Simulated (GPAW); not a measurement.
# A GW chain in GPAW: PbS (honeycomb monolayer)

Wanted: ground state, empty states, screening and self-energy for PbS (honeycomb monolayer).

Program: GPAW 26.7.0. Level of theory: PBE and many-body steps on it, plane waves. Results are calculated unless marked as measured.

### Step 1. The starting structure

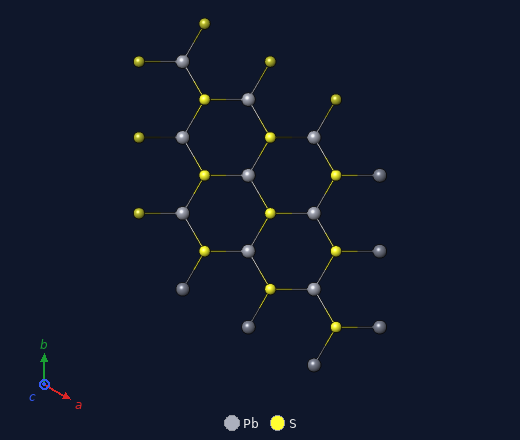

The cell as given, from above (lead light grey, sulfur yellow). 3×3×1 cells are drawn. Some periodic images of atoms are drawn too.

The cell holds 2 atoms: 1 Pb and 1 S. Its edges and angles: a = 4.054 Å, b = 4.054 Å, c = 11.400 Å, α = 90.0°, β = 90.0°, γ = 120.0°. Vacuum lies along c.

The start is a generated structure, not a measured one. Spin-orbit coupling is left out unless a step names it.

### Step 2. Relaxation

This step: GPAW 26.7.0; DFT, PBE, plane waves, PAW.

A relaxation at this level of theory: leftover forces would pass straight into the levels.

File run.py:

```python
import json
import numpy as np
from gpaw.mpi import world
from ase import Atoms
from ase.constraints import FixSymmetry
from ase.filters import FrechetCellFilter
from ase.optimize import BFGS
from gpaw import GPAW, PW, FermiDirac

atoms = Atoms(['Pb', 'S'],
    cell=[[4.0538454295, 0.0000000000, 0.0000000000],
      [-2.0269227148, 3.5107331250, 0.0000000000],
      [0.0000000000, 0.0000000000, 11.4000000000]],
    scaled_positions=[[0.3333333333, 0.6666666667, 0.4824561404],
      [0.6666666667, 0.3333333333, 0.5175438596]],
    pbc=(True, True, False))
atoms.set_constraint(FixSymmetry(atoms))
atoms.calc = GPAW(mode=PW(550),
    xc='PBE',
    kpts={'size': (9, 9, 1), 'gamma': True},
    occupations=FermiDirac(0.02),
    convergence={'density': 1e-5},
    txt='relax.txt')
steps = []
opt = BFGS(FrechetCellFilter(atoms, mask=[1, 1, 0, 0, 0, 1]), logfile='bfgs.log')
opt.attach(lambda: steps.append([atoms.get_potential_energy(), atoms.cell[:], atoms.positions.copy(), atoms.get_forces()]))
converged = opt.run(fmax=0.03, steps=50)
res = {'converged': bool(converged), 'steps': steps, 'cell': atoms.cell[:], 'frac': atoms.get_scaled_positions()}

if world.rank == 0:
    with open('result.json', 'w') as f:
        json.dump(res, f, default=lambda x: x.tolist())
```

Command:

```console
$ mpirun -n 4 gpaw python run.py
```

Numbers of over 12 decimals in the logs are rounded to 6 here.

The log of the run:

```text
Step     Time          Energy          fmax
BFGS:    0        -6.233572        6.929402
BFGS:    1        -7.457977        3.684580
BFGS:    2        -8.094945        0.819270
[...]
BFGS:   11        -8.536066        0.087893
BFGS:   12        -8.537428        0.017660
```

It took 88 s on 4 MPI ranks of Arm Neoverse V1, shared host; peak memory 1.1 GiB.

The steps of the relaxation:

```
step  energy less that of the first step (eV)  largest force (eV/Å)
   1                                   0.0000                2.8325
   2                                  -1.2244                1.7564
   3                                  -1.8614                0.6786
   4                                  -1.9195                0.3806
   5                                  -1.9270                0.2928
   6                                  -1.9327                0.2482
   7                                  -1.9535                0.1256
   8                                  -1.9849                0.1821
   9                                  -2.0265                0.2792
  10                                  -2.1927                1.0002
  11                                  -2.2938                0.3668
  12                                  -2.3025                0.0879
  13                                  -2.3039                0.0003
```

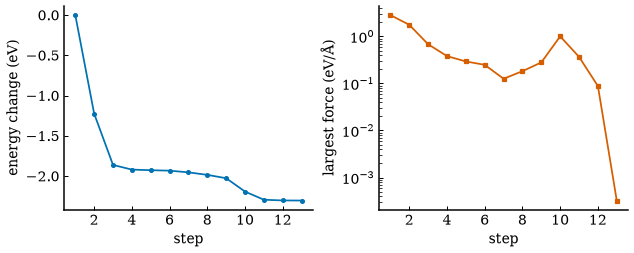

Energy and largest force along the relaxation.

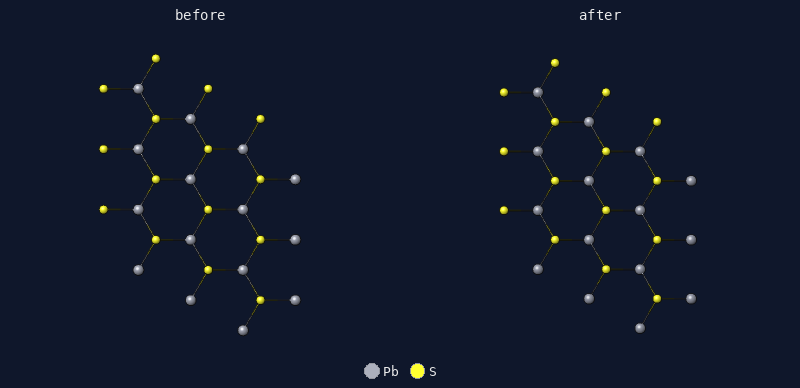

Before and after, at one scale.

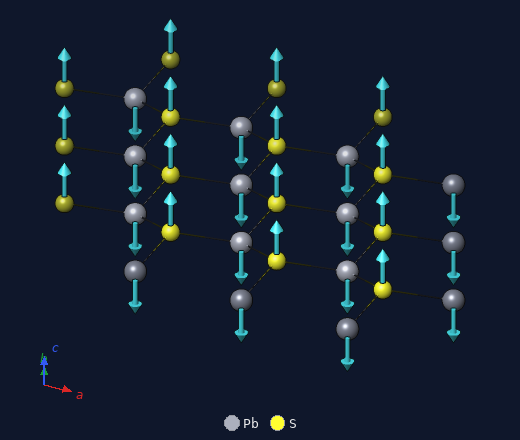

Displacements in the relaxation, exaggerated; the longest in the cell stands for 0.52 Å. 3×3×1 cells are drawn. Some periodic images of atoms are drawn too.

The atoms that moved most (Å):

```
atom     dx     dy      dz  length
 Pb1  0.000  0.000  -0.519   0.519
  S2  0.000  0.000   0.519   0.519
```

Final coordinates:

```cif
data_structure
_symmetry_space_group_name_H-M 'P 1'
_symmetry_Int_Tables_number 1
_cell_length_a 3.9559
_cell_length_b 3.9559
_cell_length_c 11.4000
_cell_angle_alpha 90.000
_cell_angle_beta 90.000
_cell_angle_gamma 120.000
_cell_volume 154.50
loop_
_atom_site_label
_atom_site_type_symbol
_atom_site_fract_x
_atom_site_fract_y
_atom_site_fract_z
_atom_site_occupancy
Pb1 Pb 0.33333 0.66667 0.43689 1
S2 S 0.66667 0.33333 0.56308 1
```

### Step 3. Ground state

The ground-state density comes first.

File run.py:

```python
import json
import numpy as np
from gpaw.mpi import world
from ase import Atoms
from gpaw import GPAW, PW, FermiDirac

atoms = Atoms(['Pb', 'S'],
    cell=[[3.9559158722, 0.0000000000, 0.0000000000],
      [-1.9779579361, 3.4259236405, 0.0000000000],
      [0.0000000000, 0.0000000000, 11.4000000000]],
    scaled_positions=[[0.3333333333, 0.6666666667, 0.4368901553],
      [0.6666666667, 0.3333333333, 0.5630768341]],
    pbc=(True, True, False))
calc = GPAW(mode=PW(450),
    xc='PBE',
    kpts={'size': (9, 9, 1), 'gamma': True},
    occupations=FermiDirac(0.001),
    nbands=-7,
    convergence={'density': 1e-6, 'bands': -3},
    maxiter=100,
    txt='gs.txt')
atoms.calc = calc
res = {'energy': atoms.get_potential_energy()}
kpts = calc.get_ibz_k_points()
res['kpts'] = kpts
res['eigenvalues'] = [calc.get_eigenvalues(kpt=k) for k in range(len(kpts))]
res['n_electrons'] = calc.get_number_of_electrons()
calc.write('gs.gpw')

if world.rank == 0:
    with open('result.json', 'w') as f:
        json.dump(res, f, default=lambda x: x.tolist())
```

Command:

```console
$ mpirun -n 4 gpaw python run.py
```

The log of the run:

```text
__  _  _
 | _ |_)|_||  |
 |__||  | ||/\| - 26.7.0

Input parameters:
  mode=PW(ecut=450.000000),
  convergence={'density': 1e-06, 'bands': -3},
  kpts=MonkhorstPack(size=(9, 9, 1), gamma=True),
  maxiter=100,
  nbands=-7,
  occupations=Occupations(name='fermi-dirac', width=0.001, fixmagmom=False),
  xc=XC(name='PBE')
  [... matrices ...]
Diagonalizing LCAO Hamiltonian
Converting LCAO to pw mode

            S

        Pb

Atoms  # Å, Bohr magnetons
|   | symbol |         x |        y |        z |    initial magnetic moments |
| 0 |     Pb | -0.000000 | 2.283949 | 4.980548 | ( 0.0000,  0.0000,  0.0000) |
| 1 |      S |  1.977958 | 1.141975 | 6.419076 | ( 0.0000,  0.0000,  0.0000) |

Unit cell  # Å
| periodic |         x |        y |         z |   lengths |     angles |
|      yes |  3.955916 | 0.000000 |  0.000000 |  3.955916 |  90.000000 |
|      yes | -1.977958 | 3.425924 |  0.000000 |  3.955916 |  90.000000 |
|       no |  0.000000 | 0.000000 | 11.400000 | 11.400000 | 120.000000 |

Number of symmetries: 6
Symmetry operations  # r_c * U_cc + t_c -> r_c
|   | kind |            matrix            |
| 0 |  σ   |  1, 1, 0,  0,-1, 0,  0, 0, 1 |
| 1 |  E   |  1, 0, 0,  0, 1, 0,  0, 0, 1 |
| 2 |  C3  |  0, 1, 0, -1,-1, 0,  0, 0, 1 |
| 3 |  σ   |  0,-1, 0, -1, 0, 0,  0, 0, 1 |
| 4 |  σ   | -1, 0, 0,  1, 1, 0,  0, 0, 1 |
| 5 |  C3  | -1,-1, 0,  1, 0, 0,  0, 0, 1 |

BZ-sampling:
  Number of BZ points: 81
  Number of IBZ points: 12

  Monkhorst-Pack size: [9, 9, 1]
  Monkhorst-Pack shift: [0, 0, 0]

K-points  # in reciprocal-cell coordinates
|     |                                coordinates |     weight |
|   0 | (  0.00000000,   0.00000000,   0.00000000) | 0.01234568 |
|   1 | (  0.11111111,   0.00000000,   0.00000000) | 0.07407407 |
|   2 | (  0.22222222,  -0.11111111,   0.00000000) | 0.07407407 |
|   3 | (  0.22222222,   0.00000000,   0.00000000) | 0.07407407 |
|   4 | (  0.33333333,  -0.11111111,   0.00000000) | 0.14814815 |
|   5 | (  0.33333333,   0.00000000,   0.00000000) | 0.07407407 |
|   6 | (  0.33333333,   0.33333333,   0.00000000) | 0.02469136 |
|   7 | (  0.44444444,  -0.22222222,   0.00000000) | 0.07407407 |
|   8 | (  0.44444444,  -0.11111111,   0.00000000) | 0.14814815 |
|   9 | (  0.44444444,   0.00000000,   0.00000000) | 0.07407407 |
| ... |                                            |            |
|  11 | (  0.44444444,   0.44444444,   0.00000000) | 0.07407407 |

Plane wave coefficients: 3368
Cutoff: 450.000000 eV

Spin-components: 1 (collinear spins)
Bands:           17
Projectors:      11
Spin-degeneracy: 2
Datatype:        complex128

  Storage: CPU
  Wave functions: 10_780_992 bytes (2_695_248 per core)
  Projectors: 13_951_872 bytes (3_487_968 per core)
  [... matrices ...]
Parallelization:
  kpt:    4
  domain: 1
  band:   1

Density:
  Valence electrons: 20.0
  Components: 1
  Grid points: [20 20 56]
  Charge: 0.0  # |e|

Potential:
  Grid points: [20 20 56]

species:
  Pb:
    name:    Lead
    Z:       82.0
    valence: 14
    core:    68
    charge:  0.0  # [|e|]
    compensation charges:
      type: gauss
      rc: 0.38  # [Å]
      lmax: 2
    cutoffs:
      filter: 2.36  # [Å]
      core: 2.43  # [Å]
    projectors
    | kind |    occ | energy [eV] | rcut [Å] |
    |   6s |  2.000 |     -11.969 |    1.259 |
    |   6p |  2.000 |      -3.506 |    1.275 |
    |   5d | 10.000 |     -21.211 |    1.217 |
    |    s |        |      15.243 |    1.259 |
    |    p |        |      23.705 |    1.275 |
    |    d |        |       6.001 |    1.217 |

    Using partial waves for Pb as LCAO basis

  S:
    name:    Sulfur
    Z:       16.0
    valence: 6
    core:    10
    charge:  0.0  # [|e|]
    compensation charges:
      type: gauss
      rc: 0.24  # [Å]
      lmax: 2
    cutoffs:
      filter: 1.77  # [Å]
      core: 1.66  # [Å]
    projectors
    | kind |    occ | energy [eV] | rcut [Å] |
    |   3s |  2.000 |     -17.254 |    0.974 |
    |   3p |  4.000 |      -7.008 |    0.979 |
    |    s |        |       9.957 |    0.974 |
    |    p |        |      20.203 |    0.979 |
    |    d |        |       0.000 |    0.900 |

    Using partial waves for S as LCAO basis

Reference energy: -578132.083262  # eV

eigensolver:
  PPCG
  Converge bands: -3
  niter=2

density mixing:
  MSR1-Mixer
  Pratt-step length: 0.05
  Maximum mixing coefficient: 0.75
  Old densities: 10
  SVD Regularization: 0.005
  Good broyden scale: 1.0
  Trust region scale: 1.0
  Backstep threshold: 4.0
  History deletion threshold: 6.0
  Fourier metric: weight=20.0, sigma=0.015

occupation numbers:
  Fermi-Dirac:
    width: 0.0010  # eV

poisson solver:
  ecut: 3600.000000  # eV

xc functional:
  name: PBE with 2 nearest neighbor stencil

Initialization done in: 0.872 s

convergence criteria:
- Maximum integral of absolute [dens]ity change: 1e-06 electrons / valence electron
- Maximum [total energy] change in last 3 cyles: 0.0005 eV / valence electron
- Maximum integral of absolute [eigenst]ate change: 4e-08 eV^2 / valence electron
maximum number of iterations: 100

SCF iterations
|iter     |     time |      energy | eigst |  dens |
|iter:   1|  |   -9.076952 | +1.36 |       |
|iter:   2|  |   -8.880363 | +0.29 | -1.11 |
|iter:   3|  |   -8.514610 | -0.65 | -1.18 |
|iter:   4|  |   -8.512132 | -1.79 | -1.61 |
|iter:   5|  |   -8.511187c| -2.35 | -1.91 |
|iter:   6|  |   -8.511038c| -3.46 | -2.44 |
|iter:   7|  |   -8.511047c| -4.49 | -3.16 |
|iter:   8|  |   -8.511048c| -5.55 | -3.69 |
|iter:   9|  |   -8.511048c| -6.45 | -4.24 |
|iter:  10|  |   -8.511048c| -7.37 | -4.85 |
|iter:  11|  |   -8.511048c| -7.42c| -5.32 |
|iter:  12|  |   -8.511048c| -8.07c| -5.73 |
|iter:  13|  |   -8.511048c| -8.39c| -6.21c|

Converged in 13 steps
SCF loop duration: 3.322 s (0.256 s/step)
Energy contributions relative to reference atoms: (reference = -578132.083262)
  [... matrices ...]
Energy contributions:
  Kinetic:          14.277427
  Coulomb:         -15.212502
  Zero:              0.060430
  External:          0.000000
  Xc:               -7.636403
  Entropy:          -0.000000
  Spinorbit:         0.000000
  ----------------------------
  Free energy:      -8.511048
  Extrapolated:     -8.511048

dipole moment: (-1.618095, 0.934211, -0.248873)  # |e|*Ang

Fermi level: -1.164
Eigenvalues  # (at kpt = [0.000, 0.000, 0.000])
| band index |      eig [eV] | occ [0-2] |
|          0 |       -17.875 |     2.000 |
|        ... |               |           |
|          2 |       -17.810 |     2.000 |
|          3 |       -17.776 |     2.000 |
|          4 |       -17.776 |     2.000 |
|          5 |       -14.231 |     2.000 |
|          6 |        -8.327 |     2.000 |
|          7 |        -2.467 |     2.000 |
|          8 |        -2.467 |     2.000 |
|          9 |        -2.182 |     2.000 |
|         10 |         0.043 |     0.000 |
|         11 |         3.114 |     0.000 |
|         12 |         3.124 |     0.000 |
|         13 |         3.124 |     0.000 |
|         14 |         4.215 |     0.000 |
|         15 |         6.058 |     0.000 |
|         16 |         7.550 |     0.000 |

Gap: 2.103 eV
Transition (v -> c):
  (s=0, k=2, n=9, [0.22, -0.11, 0.00]) -> (s=0, k=0, n=10, [0.00, 0.00, 0.00])
Direct/indirect transitions are different
Direct gap: 2.225 eV
Transition at: (s=0, k=0, n=9, [0.00, 0.00, 0.00])
vacuum-level: 3.626  # V
# Writing to gs.gpw (mode='')
  [... matrices ...]
```

The job ended after 6.1 s (4 MPI ranks; peak memory 0.7 GiB).

Numbers from this step:

| Item | Value |
| --- | --- |
| total energy | -8.511 eV |
| gap | 2.103 eV |
| k of the valence top | 0.2222, -0.1111, 0 |
| k of the conduction bottom | 0, 0, 0 |
| least direct gap | 2.225 eV |

The gap is indirect, with the least direct gap 0.12 eV higher.

### Step 4. Empty states on the mesh, 6×6×1 mesh, 261 bands

The sums over transitions need many empty states on a uniform mesh; this step solves for them.

File run.py:

```python
import json
import numpy as np
from gpaw.mpi import world
from gpaw import GPAW

calc = GPAW('gs.gpw').fixed_density(kpts={'size': (6, 6, 1), 'gamma': True},
    parallel={'domain': 1, 'band': 1},
    txt='nscf.txt')
calc.diagonalize_full_hamiltonian(nbands=261)
calc.write('full.gpw', mode='all')
res = {}
kpts = calc.get_ibz_k_points()
res['kpts'] = kpts
res['eigenvalues'] = [calc.get_eigenvalues(kpt=k) for k in range(len(kpts))]
res['n_electrons'] = calc.get_number_of_electrons()

if world.rank == 0:
    with open('result.json', 'w') as f:
        json.dump(res, f, default=lambda x: x.tolist())
```

Command:

```console
$ mpirun -n 4 gpaw python run.py
```

The log of the run:

```text
Diagonalizing LCAO Hamiltonian
Converting LCAO to pw mode
convergence criteria:
- Maximum integral of absolute [eigenst]ate change: 4e-08 eV^2 / valence electron
maximum number of iterations: 100

SCF iterations
|iter     |     time |      energy | eigst |  dens |
|iter:   1|  |             | +1.41 |       |
|iter:   2|  |             | +0.30 |       |
|iter:   3|  |             | -0.44 |       |
[...]
|iter:  13|  |             | -6.36 |       |
|iter:  14|  |             | -7.03 |       |
|iter:  15|  |             | -7.54c|       |
SCF steps: 15
  __  _  _
 | _ |_)|_||  |
 |__||  | ||/\| - 26.7.0

Input parameters:
  mode=PW(ecut=450.000000),
  convergence={'density': 1e-06, 'bands': -3},
  gpts=array([20, 20, 56]),
  kpts=MonkhorstPack(size=(6, 6, 1), gamma=True),
  maxiter=100,
  nbands=17,
  occupations=Occupations(name='fermi-dirac', width=0.001, fixmagmom=False),
  parallel={'domain': 1, 'band': 1},
  xc=XC(name='PBE')
Matrix size: 3303x3303
# Writing to full.gpw (mode='all')
  [... matrices ...]

timing:  # [seconds]
  Total: 71.150  # ━━━━━━━━━━━━━━━━━━━━━━━━━━━━━━━━━━━━━━━━━━━━━━━━━━━━━━━━━━
```

Wall time 76 s (4 MPI ranks); peak memory 4.1 GiB; 5 min of CPU time.

Numbers from this step:

* gap: 2.114 eV
* k of the valence top: 0.1667, 0, 0
* k of the conduction bottom: 0, 0, 0
* least direct gap: 2.225 eV
* k points computed: 7
* lowest point of the top converged band, above the valence top: 79.1140 eV

On this mesh the gap is 2.114 eV.

(Part 1 of 2 ends here.)

[Paths, hosts, dates, memory and timing lines, banners, echoed tables and standing remarks are left out of the program output.]

[Logs are printed without paths, hosts, clocks, repeated set-up lines and the standing remarks that a program may print on its own settings, such as how far it seeks lower states.]

[Runs of the session that timed out or met a known fault of the program may be left out.]

[Hosts, paths, dates, database ids (printed as entryN), source tags and the programs' standing remarks are cut or masked in the printed files.]
